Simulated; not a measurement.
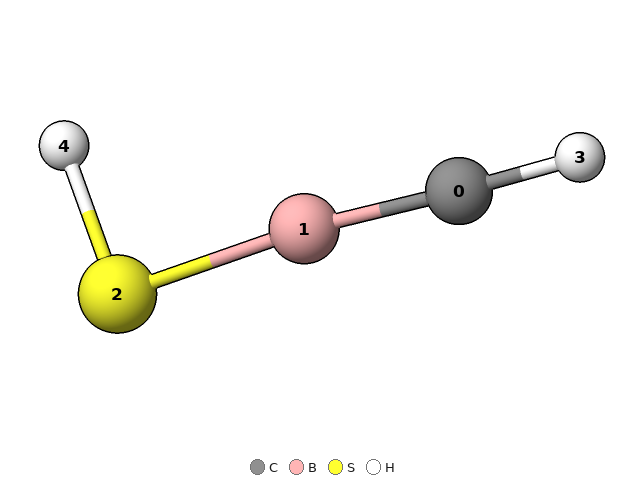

The picture shows the input geometry. Atoms are numbered from 0, in the order of the input.

The calculation was set up as follows.

```yaml
crystal:
  periodic: [false, false, false]
  atoms:
    - {symbol: C, position_ang: [-0.782033, 1.100736, -0.274219]}
    - {symbol: B, position_ang: [0.127154, 0.043489, -0.166125]}
    - {symbol: S, position_ang: [1.320326, -1.192731, -0.167485]}
    - {symbol: H, position_ang: [-1.512915, 1.917824, -0.330030]}
    - {symbol: H, position_ang: [0.847468, -1.869318, 0.937859]}
basis:
  gaussian: {orbitals: def2-TZVP}
total_charge: 1
hamiltonian: {xc: pbe0, dispersion: d4}
relax: {f_tol: 0.005, max_steps: 200}
```

It was started with:

```sh
dft run in.yaml --threads 2 --pin off --events-out ev --progress --plain --max-ram 4352MiB
```

Output (its end):

```
mean field -12563.83901848 eV, -461.7125678532 hartree, gradient 9.3e-6 eV, S^2 0.000000; 3 other end points of the search recorded, 0 dependent functions left out
the calculation of the forces begins
reference -12563.83904377 eV, -461.7125687826 hartree; 14, 14 occupied and 97, 97 virtual orbitals, 708 factors
Total energy: -12563.89772066 eV, -461.7147251186 hartree
Atom 0 at    -0.772741     1.085433    -0.268852 Å, force    -0.001751    -0.001202     0.002859 eV/Å
Atom 1 at     0.134902     0.039566    -0.170008 Å, force    -0.001529     0.001879    -0.000275 eV/Å
Atom 2 at     1.308233    -1.181330    -0.166409 Å, force     0.001513    -0.001858     0.000271 eV/Å
Atom 3 at    -1.493550     1.886235    -0.319144 Å, force     0.001906    -0.000164    -0.001719 eV/Å
Atom 4 at     0.823157    -1.829904     0.924414 Å, force    -0.000139     0.001343    -0.001136 eV/Å
Dipole moment:    -0.411758     0.263194     0.155253 e Å
```

The PBE0-D4/def2-TZVP run behind this (5 atoms in its input) needed 10 s on 2 threads of Arm Neoverse V1. The host was shared, so the time is rough. The program was a development build.
